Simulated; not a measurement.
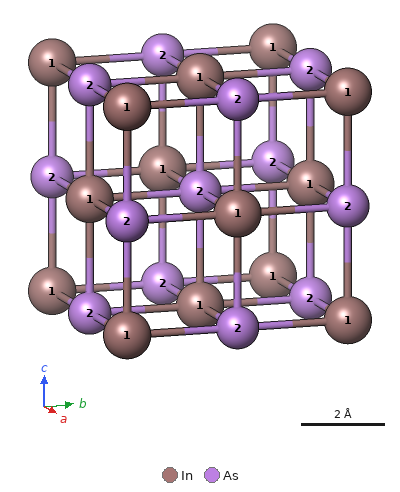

Figure 1. The structure as given in the input (ball-and-stick view of the cell 4 times as large as that of the calculation, set on its symmetry axes, seen slightly off an axis; atoms are numbered from 1 in the order of the input). An atom can appear more than once, as a periodic image.

# Single-point calculation, with input and output: InAs

- system: InAs (Fm-3m, 2 atoms in the cell)
- method: DFT, PBEsol, plane waves, PAW, no spin polarisation

The structure was built on a prototype by a generator. The geometry comes from this level: r2SCAN. It belongs to a series of runs on one base structure; here: drawn settings. Figures and captions count atoms from 1; the log counts them from 0 in places.

### The input
```yaml
crystal:
  lattice:
    - [0.0, 2.8414336054, 2.8414336054]
    - [2.8414336054, 0.0, 2.8414336054]
    - [2.8414336054, 2.8414336054, 0.0]
  atoms:
    - { symbol: In, position: [0.0, 0.0, 0.0] }
    - { symbol: As, position: [0.5, 0.5, 0.5] }
kpoints:
  mp_grid: { grid: [4, 4, 4] }
hamiltonian:
  xc: pbesol
scf:
  occupations: { method: fermi_dirac, width: 0.02 }
output:
  optics:
    e_range: [0, 20]
    de: 0.1
    sigma: 0.05
    scissors: 0
    scheme: gaussian
    drude_damping: 0.2
    bands: scf
    kdotp_interpolation: "off"
  write_density: true
  write_potential: true
  elf: true
  volumetric_format: npy
```

Run on 4 threads of Arm Neoverse V2, 24 GiB of memory available, shared host.

Launch command:
```bash
dft run input.yaml --threads 4 --pin off --max-ram 3686MiB --backend cpu --events-out ev --progress --plain --runs-dir out
```

### What the program printed
```
Engine: dft, aarch64-unknown-linux-gnu
Pseudopotentials: kind: paw
Pseudopotential: In, paw, valence charge 13, recommended cutoff 420 eV (normal), In.paw
Pseudopotential: As, paw, valence charge 15, recommended cutoff 420 eV (normal), As.paw
Functional definition: PBEsol
  exchange = pbesol_x
  correlation = pbesol_c
Crystal: 2 atoms, lattice volume = 45.882 Å³
Basis set: ecut = 420 eV, 893 PW (Γ)
Bands: 18, of which v1, the nominal top of the filled ones, is band 14 counted from 1 (13 counted from 0)
Symmetry: 48 space group operations
Space group: Fm-3m (ITA 225), of the structure as read, at distance tolerance 3.6e-5 Å
k-points: 8 of 64
Non-local potential: In, projectors of the file, l = 0: 2, l = 1: 2, l = 2: 2, l = 3: 2
Non-local potential: As, projectors of the file, l = 0: 2, l = 1: 2, l = 2: 3, l = 3: 1
PAW form: soft (Blöchl's): semilocal exchange-correlation on the pseudo side does not see the compensation charge
PAW frozen core: In, regenerated for the run's functional, and the local potential with it (the file was generated under x = pbe(κ = 0.804, μ = 0.2195149727645171), c = pbe(β = 0.06672455060314922))
PAW frozen core: As, regenerated for the run's functional, and the local potential with it (the file was generated under x = pbe(κ = 0.804, μ = 0.2195149727645171), c = pbe(β = 0.06672455060314922))
PAW one-centre angular grid: In, 590 points (default); XC on 64 Gauss nodes
PAW one-centre angular grid: As, 590 points (default); XC on 64 Gauss nodes
Initial density: superposition of atomic densities (neutral atoms: chi_scale 0, normalization atom), corrected by the library's trained network
Initial wavefunctions: pseudopotential atomic-orbital guess
Functional: x = pbesol(κ = 0.804, μ = 0.12345679012345678), c = pbesol(β = 0.046)
SCF iter   1: F=—  HF=-10338.192838 eV  |F-HF|=—  |Δ(HF+E_count)|=         —  Δρ=2.88e-3  dr2=6.11e-3  ethr=1.77e-3  ⟨swp⟩=6.0  Hψ=682  notcnv=0
preconditioner: auto → none  [insulator: Δε(μ)=0.290 eV  Ē_g=14.645 eV  σ=0.020 eV  W_gap=0.85  n_scr=14 (ndim 8)  ℏωp=23.3 eV  f_vac=0.000  D(μ)=5.46/eV (n_scr^D=64)  ε∞_Penn≈3.5]
SCF iter   2: F=—  HF=-10338.189349 eV  |F-HF|=—  |Δ(HF+E_count)|=   3.49e-3  Δρ=8.54e-4  dr2=5.89e-4  ethr=2.18e-5  ⟨swp⟩=3.0  Hψ=309  notcnv=0
SCF iter   3: F=—  HF=-10338.189223 eV  |F-HF|=—  |Δ(HF+E_count)|=   1.26e-4  Δρ=3.62e-4  dr2=8.08e-5  ethr=2.10e-6  ⟨swp⟩=1.8  Hψ=177  notcnv=0
SCF iter   4: F=—  HF=-10338.189209 eV  |F-HF|=—  |Δ(HF+E_count)|=   1.40e-5  Δρ=5.61e-5  dr2=8.53e-7  ethr=2.89e-7  ⟨swp⟩=2.0  Hψ=166  notcnv=0
SCF iter   5: F=—  HF=-10338.189215 eV  |F-HF|=—  |Δ(HF+E_count)|=   6.10e-6  Δρ=1.65e-5  dr2=5.60e-8  ethr=3.04e-9  ⟨swp⟩=2.0  Hψ=241  notcnv=0
SCF iter   6: F=—  HF=-10338.189215 eV  |F-HF|=—  |Δ(HF+E_count)|=   8.10e-8  Δρ=6.31e-6  dr2=1.62e-8  ethr=2.00e-10  ⟨swp⟩=2.0  Hψ=257  notcnv=0
SCF iter   7: F=—  HF=-10338.189215 eV  |F-HF|=—  |Δ(HF+E_count)|=   6.50e-9  Δρ=1.37e-6  dr2=7.49e-10  ethr=5.78e-11  ⟨swp⟩=2.6  Hψ=253  notcnv=0
SCF iter   8: F=—  HF=-10338.189215 eV  |F-HF|=—  |Δ(HF+E_count)|=  4.62e-10  Δρ=2.35e-7  dr2=1.89e-11  ethr=2.68e-12  ⟨swp⟩=2.0  Hψ=216  notcnv=0
SCF iter   9: F=-10338.189215 eV  HF=-10338.189215 eV  |F-HF|=0.00e0  |Δ(HF+E_count)|=  1.09e-11  Δρ=2.18e-8  dr2=1.66e-13  ethr=1.00e-12  ⟨swp⟩=2.9  Hψ=301  notcnv=0
SCF 1 converged in 9 iterations: F = -10338.189215 eV  dr2 = 1.66e-13
  greatest PAW one-centre occupation: 0.999 electrons in one spin orbital (limit 2), on the As atom at site 1 (counted from 0), in its partial waves of l = 2
```

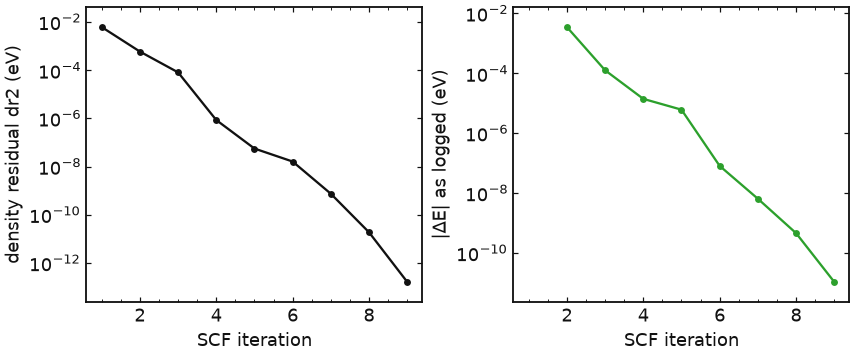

Figure 2. Convergence of the self-consistent field: density residual dr2 and size of the energy change against the SCF iteration. The residual falls at every step.

```
SCF converged after 9 iterations
Free energy (F): -10338.189215 eV
Harris-Foulkes:  -10338.189215 eV  (|F-HF|=0.00e0)
Internal energy: -10338.181827 eV  (E = F + TS)
E sigma→0 (E₀):  -10338.185521 eV
Entropy (-TS):   -0.007389 eV (-3.694 meV/atom)
Fermi energy:    10.477297 eV
--- Per-component energies (eV) ---
  E_band       = -244.463906
  E_kinetic    = 346.865618
  E_local      = -2739.574284  (includes V_loc(G=0)·N_el)
  E_nonlocal   = -299.809650
  E_hartree    = 1349.577036
  E_xc         = -292.152244
  E_vxc        = -179.156674  (∫ρ·V_xc dr)
  E_paw        = -5877.212269  (= ΣΔE_a)
  E_vpaw       = -71.942998  (= ΣTr[D̂ρ^β])
  E_aug_tail   = 0.000033  (compensation charges beyond the density's cutoff)
  E_ewald      = -2827.078397
  E_core_change = 1.202331  (= ΣΔE_core)
  E_smearing   = -0.007389  (= −TS)
  E_closure    = -0.000000  (closes the sum)
  Σ components = -10338.189215   (vs F -10338.189215, Δ=0.00e0)
--- Band table (eV; the first three rows and the last of 8) ---
  k-point 0: bands = ["-24.6910", "-24.6910", "-24.6841", "-24.6841", "-24.6841", "-4.1560", "-4.1560", "-4.1387", "-4.1387", "-4.1387", "-2.0615", "9.8135", "10.1059", "10.1059", "10.1059", "17.4484", "17.4484", "17.4484"]
  k-point 1: bands = ["-24.6907", "-24.6907", "-24.6838", "-24.6836", "-24.6836", "-4.1844", "-4.1844", "-4.1418", "-4.1084", "-4.1084", "-1.3695", "5.9326", "10.2417", "10.2417", "12.4962", "15.0540", "15.0540", "15.4030"]
  k-point 2: bands = ["-24.6905", "-24.6905", "-24.6836", "-24.6831", "-24.6831", "-4.2146", "-4.2146", "-4.1478", "-4.0758", "-4.0758", "-0.2284", "3.5048", "10.5324", "10.5324", "12.3479", "13.4706", "13.4706", "14.8602"]
  k-point 7: bands = ["-24.6912", "-24.6903", "-24.6834", "-24.6834", "-24.6823", "-4.3717", "-4.1664", "-4.1197", "-4.1197", "-4.0494", "0.7616", "5.3399", "6.3778", "6.3778", "12.6159", "14.3621", "17.1157", "17.1157"]
```

### File rho_z.tsv
```
# z_ang	rho[e/angstrom^3]
# format = dft-planar-average/11
# lattice	0.000000000	2.841433605	2.841433605
# lattice	2.841433605	0.000000000	2.841433605
# lattice	2.841433605	2.841433605	0.000000000
# sites	2
# site	49	0.000000000	0.000000000	0.000000000
# site	33	2.841433605	2.841433605	2.841433605
0.000000	8.659160e-1
0.148829	8.263305e-1
0.297659	7.218147e-1
0.446488	5.862117e-1
0.595318	4.553828e-1
0.744147	3.542920e-1
0.892976	2.931116e-1
1.041806	2.720279e-1
1.190635	2.928100e-1
1.339465	3.707097e-1
1.488294	5.317443e-1
1.637123	7.816389e-1
1.785953	1.063097e0
1.934782	1.256393e0
2.083612	1.256393e0
2.232441	1.063097e0
2.381270	7.816389e-1
2.530100	5.317443e-1
2.678929	3.707097e-1
2.827759	2.928100e-1
2.976588	2.720279e-1
3.125418	2.931116e-1
3.274247	3.542920e-1
3.423076	4.553828e-1
3.571906	5.862117e-1
3.720735	7.218147e-1
3.869565	8.263305e-1
```

### File v_z.tsv
```
# z_ang	v_es[eV]	v_tot[eV]
# format = dft-planar-average/11
# xc	pbesol
# density_cutoff_ev	1680
# datasets	In=:simpson_from_first_knot:soft:shift=-803670	As=:simpson_from_first_knot:soft:shift=-1129921
# lattice	0.000000000	2.841433605	2.841433605
# lattice	2.841433605	0.000000000	2.841433605
# lattice	2.841433605	2.841433605	0.000000000
# sites	2
# site	49	0.000000000	0.000000000	0.000000000
# site	33	2.841433605	2.841433605	2.841433605
0.000000	3.344120e0	-7.980326e0
0.148829	3.469539e0	-7.808262e0
0.297659	3.851341e0	-7.287278e0
0.446488	4.480813e0	-6.433484e0
0.595318	5.313344e0	-5.316191e0
0.744147	6.200896e0	-4.128533e0
0.892976	6.911117e0	-3.162997e0
1.041806	7.360480e0	-2.560731e0
1.190635	7.643035e0	-2.250123e0
1.339465	7.908070e0	-2.060669e0
1.488294	8.305385e0	-1.797916e0
1.637123	8.818269e0	-1.424796e0
1.785953	9.292076e0	-1.053211e0
1.934782	9.574889e0	-8.207428e-1
2.083612	9.574889e0	-8.207428e-1
2.232441	9.292076e0	-1.053211e0
2.381270	8.818269e0	-1.424796e0
2.530100	8.305385e0	-1.797916e0
2.678929	7.908070e0	-2.060669e0
2.827759	7.643035e0	-2.250123e0
2.976588	7.360480e0	-2.560731e0
3.125418	6.911117e0	-3.162997e0
3.274247	6.200896e0	-4.128533e0
3.423076	5.313344e0	-5.316191e0
3.571906	4.480813e0	-6.433484e0
3.720735	3.851341e0	-7.287278e0
3.869565	3.469539e0	-7.808262e0
```

### Results in brief

| quantity | value |
| --- | --- |
| outcome | converged |
| space group (tolerance 0.01 Å) | Fm-3m (225) |
| electrons treated | 28 |
| free energy | −10338.1892 eV |
| Fermi energy | 10.477 eV |
| band gap | none (metallic) |
| wall time | 0.7 s (CPU time 2.1 s) |
| peak memory | 0.31 GiB |

### Notes

Settings chosen away from the usual ones: drawn settings. Warnings of the run: the optical spectrum is taken on partly filled bands.
